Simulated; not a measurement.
# ClGaH3O: the cost of one run

Program: an electronic-structure code. Level of theory: UKS CAM-B3LYP-D4/def2-SVP. These are calculated values, not measurements.

## Step 1: The structure to begin with

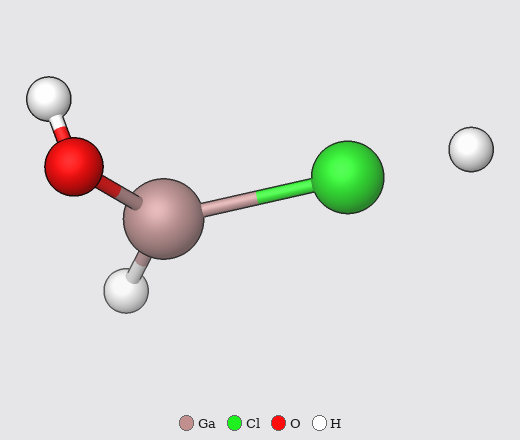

The starting structure, seen from a free direction (gallium pink, chlorine green, oxygen red, hydrogen white).

Coordinates:

```xyz
6

Ga    0.0000    0.0000    0.0000
Cl    0.0000    0.0000    2.4900
O     1.5501    0.0000   -0.8950
H     1.8500   -0.9519   -1.0499
H    -1.3596    0.0000   -0.7850
H     0.0000    0.0000    4.1600
```

## Step 2: Pulling towards end A

Springs on the bonds that form and break draw the guess towards this end; the thresholds are loose.

The input, input.yaml:

```yaml
crystal:
  periodic: [false, false, false]
  atoms:
    - { symbol: Ga, position_ang: [0.0, 0.0, 0.0] }
    - { symbol: Cl, position_ang: [0.0, 0.0, 2.49] }
    - { symbol: O, position_ang: [1.5501, 0.0, -0.895] }
    - { symbol: H, position_ang: [1.85, -0.9519, -1.0499] }
    - { symbol: H, position_ang: [-1.3596, 0.0, -0.785] }
    - { symbol: H, position_ang: [0.0, 0.0, 4.16] }
magnetization:
  spin_polarized: true
  initial_magnetization: 1
basis:
  gaussian: { orbitals: def2-SVP }
hamiltonian:
  xc: cam_b3lyp
  dispersion: d4
relax:
  f_tol: 0.15
  max_steps: 25
  restrain:
    - { distance: [1, 5], at: 2.57, k: 30.0 }
    - { distance: [0, 1], at: 2.24, k: 30.0 }
```

Started as:

```sh
$ dft run input.yaml --threads 4 --pin off --max-ram 5120MiB --backend cpu --events-out ev --progress --plain --runs-dir out
```

**Question.** How long does this run take on 4 threads of Intel Xeon at 2.80GHz (Skylake/Cascade Lake), shared host, and how much memory does it need?

About 22 s, with a peak of 0.28 GiB.
